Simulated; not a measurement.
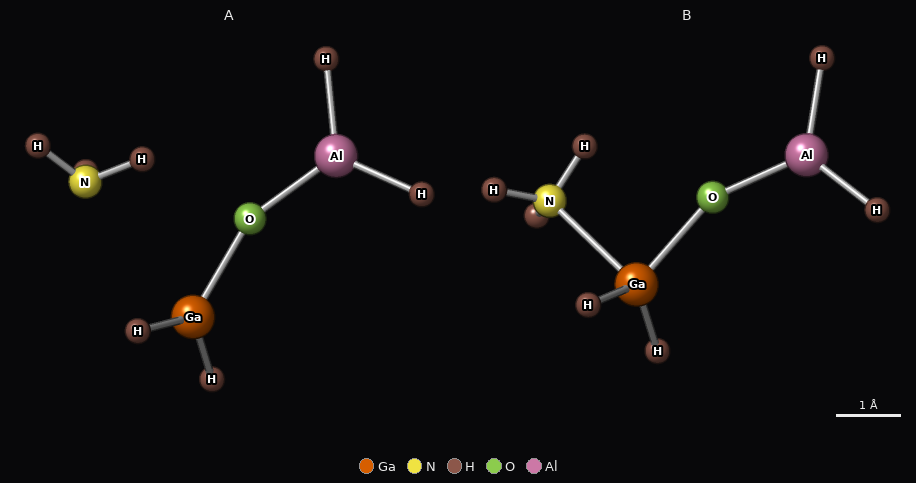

Two geometries of GaAlNH$_{7}$O, drawn at one scale. One is the start of a relaxation, the other its converged end. Style: ball-and-stick. Shown at a tilt.

Theory: RKS B3LYP-D4/def2-SVP. Set-up: no spin polarisation; force threshold 0.03 eV/Å; at most 50 steps.

### Which one is relaxed?

Structure B is the relaxed one. The run was meant to prepare an end point of a later path (reaction) calculation, from a guessed geometry; whether the relaxed structure still is that end point isn't judged here. The largest move after the best rigid fit is that of an H atom, 0.75 Å. Largest moves by element: H 0.75 Å, Ga 0.64 Å, O 0.37 Å, N 0.36 Å, Al 0.22 Å. Among the contacts that change: Ga–N 3.111 → 2.155 Å, Ga–O 1.800 → 1.837 Å, H–N 1.040 → 1.024 Å, Ga–H 1.565 → 1.577 Å. New bonds form, among them: Ga–N (3.11 → 2.15 Å). Bond angles that change, for instance: H–Ga–H 129.1° → 124.7°. The energy falls by 67.7 kJ/mol in 11 accepted moves (12 points after the start). The largest force component goes from 0.67 to 0.0047 eV/Å. The line search rejected the trial step at point 11 of the run, counted from 0. The run took 32 s on 4 threads of Arm Neoverse V1, with other jobs on the host, peak memory 0.27 GiB.

Limits of the set-up: the start holds two separate molecules, 2.2 Å apart at their closest, whose relative position is a soft coordinate.
